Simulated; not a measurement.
CH5FOSi2

Input

```
crystal:
  periodic: [false, false, false]
  atoms:
    - { symbol: F, position_ang: [-0.989, -2.5446, -0.1414] }
    - { symbol: C, position_ang: [-0.3112, -1.406, 0.2006] }
    - { symbol: Si, position_ang: [-0.3525, -0.188, -1.2266] }
    - { symbol: O, position_ang: [0.8191, 0.983, -1.1247] }
    - { symbol: Si, position_ang: [1.0602, 1.8386, 0.1346] }
    - { symbol: H, position_ang: [0.7048, -1.7288, 0.4326] }
    - { symbol: H, position_ang: [-0.7287, -0.9829, 1.1109] }
    - { symbol: H, position_ang: [-1.6286, 0.4456, -1.3652] }
    - { symbol: H, position_ang: [1.659, 1.0189, 1.2621] }
    - { symbol: H, position_ang: [-0.1501, 2.5132, 0.7201] }
basis:
  gaussian: { orbitals: "6-31G" }
hamiltonian:
  xc: pbe
relax:
  f_tol: 0.015
  max_steps: 40
output:
  orbitals: {}
```

Run with:

```sh
dft run input.yaml --threads 1 --pin off --max-ram 2048MiB --backend cpu --events-out ev --progress --plain --runs-dir out
```

The fields are those of the relaxed geometry.

Method: RKS PBE/6-31G.

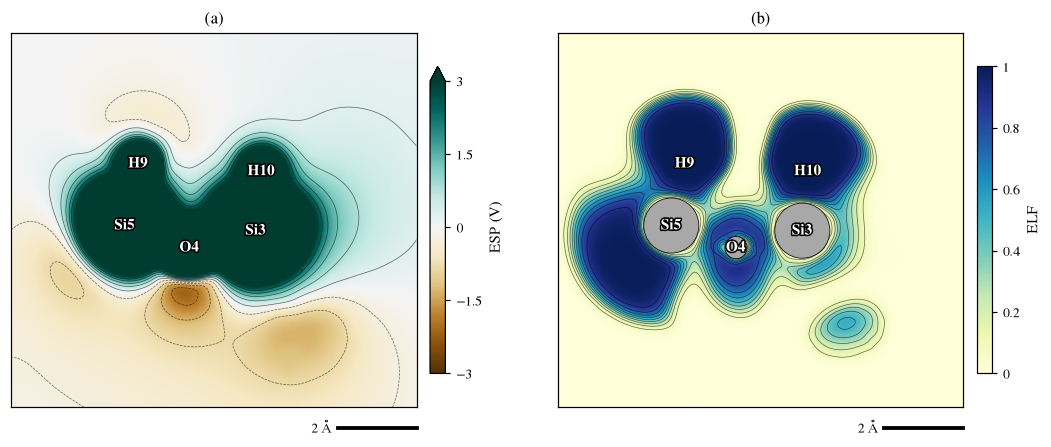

Figure 1. (a) electrostatic potential; (b) ELF on the plane of atoms Si3, O4 and Si5. Grey discs cover the atomic cores in the ELF map.

**Interpret the plot.**

- The plane passes through Si, O and H nuclei.
- Si–O (1.74 Å): the ELF peaks at about 0.80 between the atoms, as expected for a shared but strongly polarised pair.
- Si–H (1.52 Å): the ELF climbs to about 1 towards the hydrogen, as it does in any bond to H.
- The ELF also peaks beside O4 and Si5, away from the bonds: lone-pair regions.
- In this plane, outside the dense part of the molecule, the potential is most negative (−2.2 V) near O4.

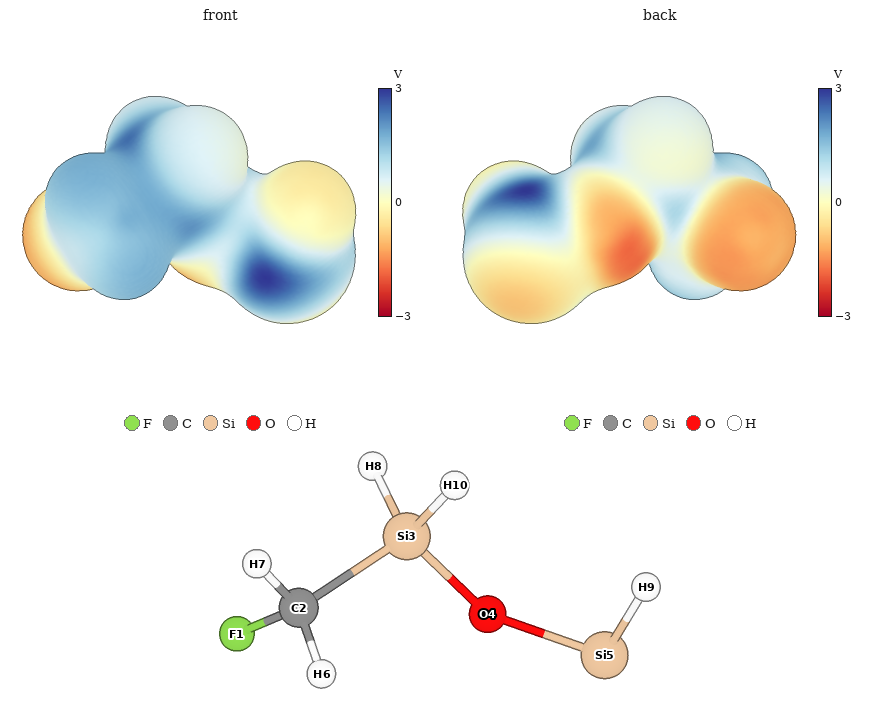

Figure 2. The molecular electrostatic potential painted on the density surface at 0.004 e/bohr³, seen from the front and from behind; red is negative and blue positive. The bare structure is drawn below in the same view.

**Describe the electrostatic potential map.**

The most negative region (about −1.8 V) lies over O4, the most positive (about +2.9 V) over Si5. O4 is a likely acceptor of a hydrogen bond.

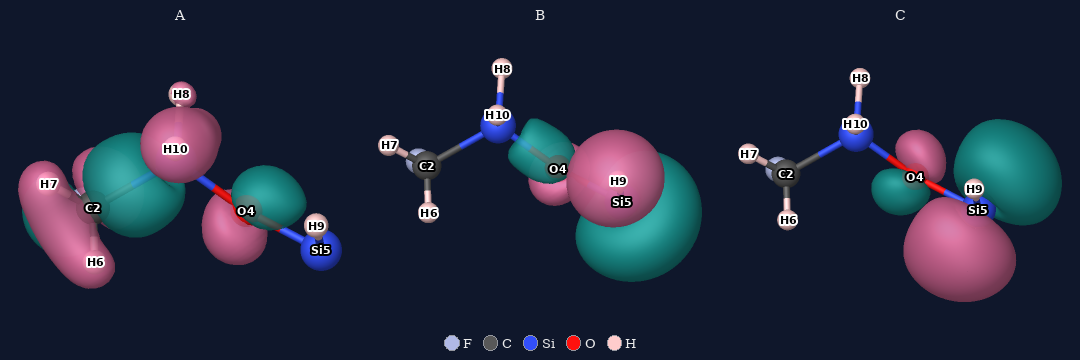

Figure 3. Three frontier orbitals at ±0.1 Å⁻³ᐟ² (teal and pink are the two phases), in no order.

**Which picture is the HOMO−1, the HOMO and the LUMO?**

A is the HOMO−1 (−6.89 eV). Its weight (Hirshfeld) is mainly on F1 (about 40 %), C2 (about 20 %), O4 (about 15 %) and Si3 (about 15 %). B is the HOMO (−5.47 eV). Its weight (Hirshfeld) is mainly on Si5 (about 60 %), H9 (about 25 %) and O4 (about 15 %). C is the LUMO (−3.20 eV). Its weight (Hirshfeld) is mainly on Si5 (about 80 %) and O4 (about 15 %).

**What is the HOMO–LUMO gap?**

2.27 eV between the orbital energies.

Run time: the PBE/6-31G relaxation behind this (10 atoms in its input) took 95 s (wall time) on one thread of Intel Xeon Platinum 8488C (Sapphire Rapids), with a peak memory of 0.17 GiB. The host was shared, so the time is rough. The program was a development build.
